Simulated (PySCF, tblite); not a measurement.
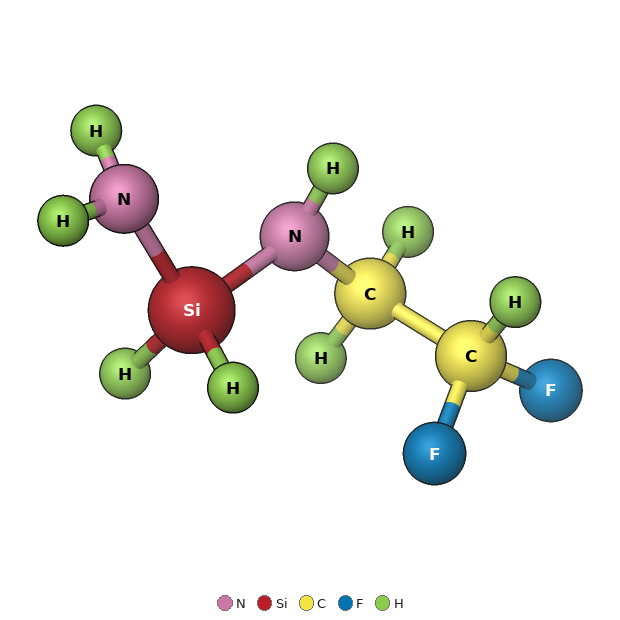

Ball-and-stick drawing of a structure.

The geometry was computed by an optimisation with GFN2-xTB. A GFN2-xTB frequency run at this geometry shows a minimum.

**Count the atoms of each element.**

C₂H₈F₂N₂Si, 15 atoms: 2 carbon, 8 hydrogen, 2 fluorine, 2 nitrogen and 1 silicon.

**Count the bonded pairs by element.**

3 N–H, 3 C–H, 2 N–Si, 2 C–F, 2 Si–H, 1 C–N, 1 C–C.

**Name functional groups in it.**

Among them: C–F bond, Si–H bond, Si–N bond.

**Give the symmetry (Schoenflies symbol).**

C1.

More results for the same structure follow; atom numbers are the same in all pictures, views and colours differ.

**NMR shielding**

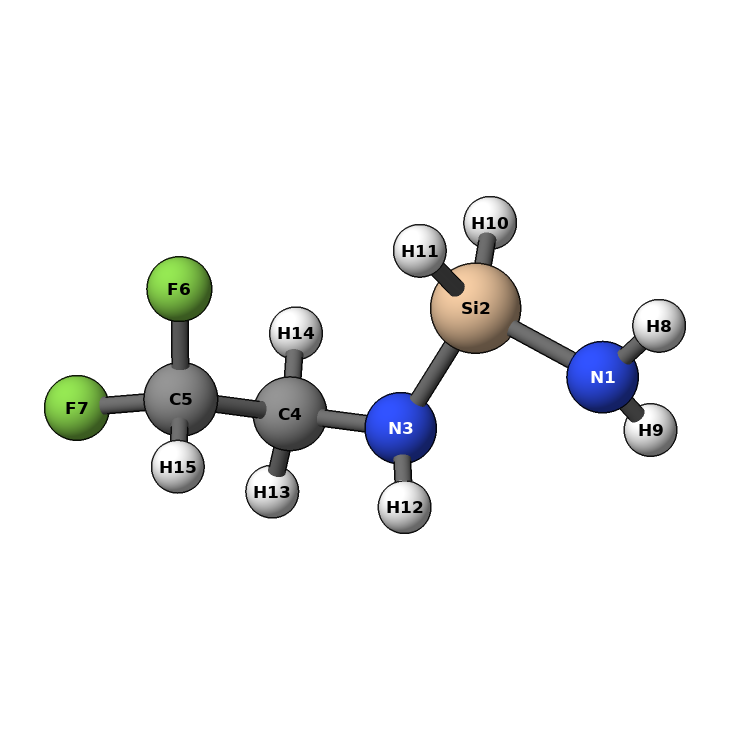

A GFN2-xTB frequency run at this geometry shows a minimum. Method: GIAO PBE0/pcSseg-1 NMR shielding, non-relativistic, gas phase (PySCF 2.14.0). Principal shieldings σ11 ≤ σ22 ≤ σ33, span Ω = σ33 − σ11, skew κ = 3(σiso − σ22)/Ω.

Give the shielding tensors of the Si atoms.

```csv
atom,σ11,σ22,σ33,σiso,Ω,κ
Si2,348.0,360.9,428.7,379.2,80.7,0.68
```

Shieldings and span in ppm.

**Electronic properties**

A GFN2-xTB frequency run at this geometry shows a minimum. Method: PBE0/pcSseg-1, gas phase (PySCF 2.14.0).

Predict the main results.

- dipole moment: 2.71 D
- HOMO energy (Kohn–Sham orbital): −7.14 eV
- LUMO energy (Kohn–Sham orbital): 0.93 eV
- HOMO–LUMO gap: 8.06 eV

**Charges**

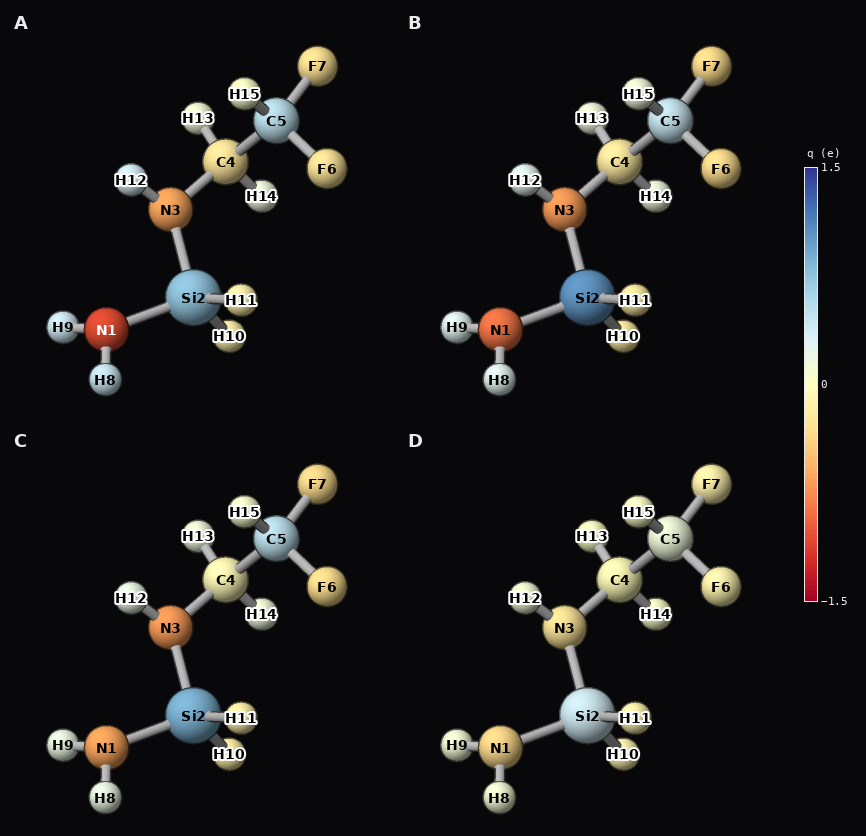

Atomic charges of one calculation by 4 schemes, on one colour scale. A GFN2-xTB frequency run at this geometry shows a minimum. Level of theory: PBE0/pcSseg-1 (PySCF 2.14.0).

**The schemes are ESP-fitted, Hirshfeld, IAO, Mulliken. Which panel shows which?**

A ESP-fitted, B IAO, C Mulliken, D Hirshfeld.

List the charges (e), one line for each set of equivalent atoms.

```tsv
atom	ESP-fitted	IAO	Mulliken	Hirshfeld
N1	−1.05	−0.85	−0.63	−0.32
Si2	0.73	1.01	0.83	0.38
N3	−0.63	−0.68	−0.68	−0.24
C4	−0.21	−0.18	−0.06	−0.04
C5	0.50	0.43	0.49	0.14
F6	−0.25	−0.30	−0.30	−0.10
F7	−0.27	−0.31	−0.31	−0.11
H8	0.41	0.26	0.19	0.12
H9	0.38	0.26	0.19	0.12
H10	−0.15	−0.18	−0.15	−0.10
H11	−0.13	−0.17	−0.12	−0.09
H12	0.35	0.25	0.19	0.11
H13	0.12	0.15	0.13	0.05
H14	0.16	0.16	0.13	0.05
H15	0.04	0.13	0.08	0.04
```

Mulliken values depend strongly on the basis set and can even reverse the polarity of a bond. The geometry is semi-empirical. Around Si such bond lengths and angles can be off by a tenth of an ångström or more and by several degrees, and values that hang on the shape move with them.

Wall time with 15 atoms in the input: PBE0/pcSseg-1 NMR shielding in PySCF, 18 s, on one thread of Intel Xeon 6975P-C. Time covers all that its run computed. The hosts were shared, so the times are rough.
